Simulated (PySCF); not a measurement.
Molecule: C₃H₃BCl₂, SMILES C#CCB(Cl)Cl.

Simulated rotational absorption lines between 18 and 26 GHz at 10 K: rigid rotor with the equilibrium constants and dipole of one optimised conformer (PBE0-D3(BJ)/def2-SVP, PySCF 2.14.0), commonest isotopes; no centrifugal distortion, hyperfine structure, internal rotation or nuclear-spin weights; lines within 1 MHz of each other are summed. Lines of different type are drawn apart.

What are the rotational constants, and what kind of rotor is it?

Rotational constants A, B, C = 2.629, 1.677, 1.182 GHz; Ray's κ = −0.32, an asymmetric top on the prolate side.

Which dipole components drive the lines?

|μa|, |μb|, |μc| = 0.51, 0.11, 0.79 D; c-type lines carry 58 % of the intensity in this range.

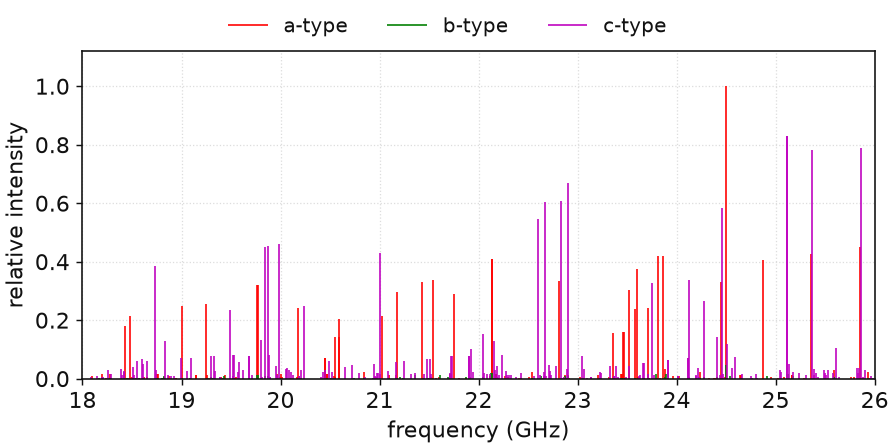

Caveats: coarse grid, loose stop and no frequency check, small forces are noise and the end may be a saddle.

The PBE0-D3(BJ)/def2-SVP geometry optimisation behind this (9 atoms in its input) took 43 s of wall time on one thread of Arm Neoverse N1, with a peak memory of 0.44 GiB. The host was shared with other jobs, which can slow a run.
